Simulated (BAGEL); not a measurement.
# C2H6Cl2Si (dichlorodimethylsilane) at B3LYP/6-31G(d) (density fitting with cc-pvqz-jkfit, spherical functions)

What is the energy change on altering one bond length of C2H6Cl2Si (dichlorodimethylsilane) at B3LYP/6-31G* (density fitting with cc-pvqz-jkfit, spherical functions)? 

The calculation is run with BAGEL 1.2.2.

1 further run of the same task is left out (set aside as unsound or not needed).

## Step 1: The structure to begin with

C2H6Cl2Si: 11 atoms, total charge 0, spin state singlet. As SMILES, `C[Si](C)(Cl)Cl`. The shape is that of a PBE0-D4/def2-TZVP optimisation.

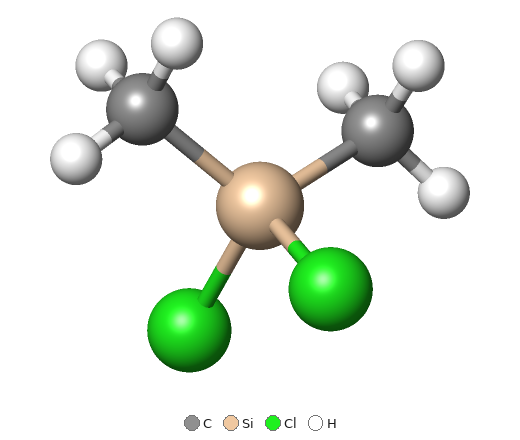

The structure, seen from a chosen angle (carbon grey, silicon light orange, chlorine green, hydrogen white).

## Step 2: The energy at B3LYP/6-31G(d) (density fitting with cc-pvqz-jkfit, spherical functions)

calc.json reads:

```json
{ "bagel": [

{
  "title": "molecule",
  "basis": "6-31gs.json",
  "df_basis": "cc-pvqz-jkfit",
  "angstrom": "true",
  "geometry": [
    { "atom": "C", "xyz": [   -1.474780,    0.260330,    0.569630 ] },
    { "atom": "Si", "xyz": [    0.049440,    0.400780,   -0.470390 ] },
    { "atom": "C", "xyz": [    1.413930,   -0.753620,    0.009340 ] },
    { "atom": "Cl", "xyz": [   -0.457830,    0.039560,   -2.432040 ] },
    { "atom": "Cl", "xyz": [    0.750400,    2.332220,   -0.351670 ] },
    { "atom": "H", "xyz": [   -1.240880,    0.476080,    1.614990 ] },
    { "atom": "H", "xyz": [   -2.234960,    0.966850,    0.231850 ] },
    { "atom": "H", "xyz": [   -1.886320,   -0.749770,    0.503510 ] },
    { "atom": "H", "xyz": [    1.724400,   -0.565080,    1.039920 ] },
    { "atom": "H", "xyz": [    2.278000,   -0.616910,   -0.643230 ] },
    { "atom": "H", "xyz": [    1.078600,   -1.790430,   -0.071900 ] }
  ]
},
{ "title": "ks", "xc_func": "b3lyp" },
{ "title": "print", "file": "orbitals.molden", "orbitals": "true" }

]}
```

The basis set 6-31G* is read from a file made from the Basis Set Exchange's data (not shown).

On the command line:

```console
$ BAGEL_NUM_THREADS=1 BAGEL calc.json > calc.out
```

The log of the run:

```text
* using 1 threads per process

  ===============================================================
  ===============================================================

  *** Geometry ***

  { "atom" : "C", "xyz" : [     -2.786930,      0.491952,      1.076445 ] },
  { "atom" : "Si", "xyz" : [      0.093428,      0.757364,     -0.888908 ] },
  { "atom" : "C", "xyz" : [      2.671940,     -1.424135,      0.017650 ] },
  { "atom" : "Cl", "xyz" : [     -0.865173,      0.074758,     -4.595890 ] },
  { "atom" : "Cl", "xyz" : [      1.418050,      4.407257,     -0.664560 ] },
  { "atom" : "H", "xyz" : [     -2.344923,      0.899661,      3.051889 ] },
  { "atom" : "H", "xyz" : [     -4.223462,      1.827082,      0.438133 ] },
  { "atom" : "H", "xyz" : [     -3.564628,     -1.416860,      0.951496 ] },
  { "atom" : "H", "xyz" : [      3.258644,     -1.067846,      1.965164 ] },
  { "atom" : "H", "xyz" : [      4.304796,     -1.165791,     -1.215529 ] },
  { "atom" : "H", "xyz" : [      2.038259,     -3.383422,     -0.135871 ] },

  Number of auxiliary basis functions:      962

  Since a DF basis is specified, we compute 2- and 3-index integrals:
    o Being stored without compression. Storage requirement is 0.068 GB

  Number of basis functions:       94
  Number of electrons      :       66

    * METHOD: MOLECULE                             1.69

  *** Kohn-Sham DFT ***

    * Removing 23208 points whose weight is below 1.00e-10
    * Grid points: 140758

  === Nuclear Repulsion ===
   364.6542020153

       - DIIS with orbital gradients will be used.

  === KS iteration (b3lyp / 6-31gs.json) ===
      0      -1234.87990048          0.11236589           1.14
      1      -1150.24581321          0.17297340           1.12
      2      -1232.76311489          0.10602725           1.12
      3      -1246.55127872          0.11028224           1.10
      4      -1288.66966221          0.03731921           1.09
      5      -1289.24084150          0.02495253           1.13
      6      -1289.77656824          0.00689387           1.10
      7      -1289.80385005          0.00587701           1.11
      8      -1289.83310607          0.00152935           1.11
      9      -1289.83563734          0.00048395           1.16
     10      -1289.83595945          0.00010147           1.13
     11      -1289.83597406          0.00000963           1.18
     12      -1289.83597415          0.00000226           1.16
     13      -1289.83597416          0.00000088           1.12
     14      -1289.83597416          0.00000035           1.16
     15      -1289.83597416          0.00000009           1.12
     16      -1289.83597416          0.00000002           1.11
     17      -1289.83597416          0.00000001           1.14
    * SCF iteration converged.

    * Permanent dipole moment:
           (    0.087908,     0.712495,    -0.836233) a.u.

    * METHOD: KS                                  21.79

    * METHOD: PRINT                                0.02

  ===============================================================
```

Wall time 24 s (1 thread of Intel Xeon Platinum 8259CL at 2.50GHz (Skylake/Cascade Lake), shared host); peak memory 0.69 GiB.

## Step 3: The distorted shape

input.json reads:

```json
{ "bagel" : [

{
  "title" : "molecule",
  "basis" : "6-31gs.json",
  "df_basis" : "cc-pvqz-jkfit",
  "angstrom" : true,
  "geometry" : [
    { "atom" : "C", "xyz" : [      -1.825262,      -0.705394,       0.510270 ] },
    { "atom" : "Si", "xyz" : [      -0.301042,      -0.564944,      -0.529750 ] },
    { "atom" : "C", "xyz" : [       1.063448,      -1.719344,      -0.050020 ] },
    { "atom" : "Cl", "xyz" : [      -0.808312,      -0.926164,      -2.491400 ] },
    { "atom" : "Cl", "xyz" : [       0.750400,       2.332220,      -0.351670 ] },
    { "atom" : "H", "xyz" : [      -1.591362,      -0.489644,       1.555630 ] },
    { "atom" : "H", "xyz" : [      -2.585442,       0.001126,       0.172490 ] },
    { "atom" : "H", "xyz" : [      -2.236802,      -1.715494,       0.444150 ] },
    { "atom" : "H", "xyz" : [       1.373918,      -1.530804,       0.980560 ] },
    { "atom" : "H", "xyz" : [       1.927518,      -1.582634,      -0.702590 ] },
    { "atom" : "H", "xyz" : [       0.728118,      -2.756154,      -0.131260 ] }
  ]
},

{
  "title" : "ks",
  "xc_func" : "b3lyp"
},

{
  "title" : "print",
  "file" : "orbitals.molden",
  "orbitals" : true
}

]}
```

The basis set 6-31G* is read from a file made from the Basis Set Exchange's data (not shown).

On the command line:

```console
$ BAGEL_NUM_THREADS=1 BAGEL input.json > input.out
```

The log of the run:

```text
* using 1 threads per process

  ===============================================================
  ===============================================================

  *** Geometry ***

  { "atom" : "C", "xyz" : [     -3.449245,     -1.333001,      0.964271 ] },
  { "atom" : "Si", "xyz" : [     -0.568887,     -1.067589,     -1.001082 ] },
  { "atom" : "C", "xyz" : [      2.009625,     -3.249089,     -0.094524 ] },
  { "atom" : "Cl", "xyz" : [     -1.527488,     -1.750196,     -4.708064 ] },
  { "atom" : "Cl", "xyz" : [      1.418050,      4.407257,     -0.664560 ] },
  { "atom" : "H", "xyz" : [     -3.007238,     -0.925293,      2.939715 ] },
  { "atom" : "H", "xyz" : [     -4.885777,      0.002128,      0.325959 ] },
  { "atom" : "H", "xyz" : [     -4.226943,     -3.241814,      0.839322 ] },
  { "atom" : "H", "xyz" : [      2.596329,     -2.892800,      1.852990 ] },
  { "atom" : "H", "xyz" : [      3.642481,     -2.990745,     -1.327703 ] },
  { "atom" : "H", "xyz" : [      1.375944,     -5.208376,     -0.248045 ] },

  Number of auxiliary basis functions:      962

  Since a DF basis is specified, we compute 2- and 3-index integrals:
    o Being stored without compression. Storage requirement is 0.068 GB

  Number of basis functions:       94
  Number of electrons      :       66

    * METHOD: MOLECULE                             1.78

  *** Kohn-Sham DFT ***

    * Removing 22033 points whose weight is below 1.00e-10
    * Grid points: 141933

  === Nuclear Repulsion ===
   324.3542158831

       - DIIS with orbital gradients will be used.

  === KS iteration (b3lyp / 6-31gs.json) ===
      0      -1235.77142436          0.10626956           1.19
      1      -1180.67772446          0.17086418           1.17
      2      -1218.38130010          0.11889420           1.17
      3      -1247.50438239          0.11902038           1.19
      4      -1283.20398861          0.06212366           1.14
      5      -1285.54859968          0.04228339           1.12
      6      -1289.17576066          0.01695226           1.15
      7      -1289.66937243          0.00639063           1.19
      8      -1289.73317337          0.00321188           1.16
      9      -1289.74593155          0.00135370           1.17
     10      -1289.74865338          0.00029954           1.22
     11      -1289.74871086          0.00019552           1.16
     12      -1289.74877466          0.00003039           1.17
     13      -1289.74877529          0.00001814           1.22
     14      -1289.74877554          0.00000529           1.17
     15      -1289.74877557          0.00000156           1.14
     16      -1289.74877557          0.00000073           1.13
     17      -1289.74877557          0.00000025           1.18
     18      -1289.74877557          0.00000005           1.25
     19      -1289.74877557          0.00000001           1.15
     20      -1289.74877557          0.00000000           1.15
    * SCF iteration converged.

    * Permanent dipole moment:
           (    0.747005,     2.513536,    -0.697362) a.u.

    * METHOD: KS                                  26.04

    * METHOD: PRINT                                0.02

  ===============================================================
```

It took 28 s on 1 thread of Intel Xeon Platinum 8259CL at 2.50GHz (Skylake/Cascade Lake), shared host; peak memory 0.69 GiB.

## Step 4: Summary of results

At B3LYP/6-31G* (density fitting with cc-pvqz-jkfit, spherical functions):

```
                                                           quantity           value
                                          first shape: total energy  -1289.83597 Eh
                                         first shape: dipole moment          2.80 D
                                           first shape: HOMO energy        -8.31 eV
                                           first shape: LUMO energy         0.92 eV
                                         first shape: HOMO–LUMO gap         9.23 eV
                                      distorted shape: total energy  -1289.74878 Eh
                                     distorted shape: dipole moment          6.90 D
                                       distorted shape: HOMO energy        -6.91 eV
                                       distorted shape: LUMO energy        -3.42 eV
                                     distorted shape: HOMO–LUMO gap         3.49 eV
energy change with the Si2–Cl5 bond stretched from 2.058 to 3.087 Å        2.373 eV
```

What this shows: With the Si2–Cl5 bond stretched from 2.058 to 3.087 Å the energy rises by 2.37 eV (229 kJ/mol). The first shape isn't relaxed at this level, so the change isn't measured from a minimum. A restricted reference can't describe the breaking bond well at this length.
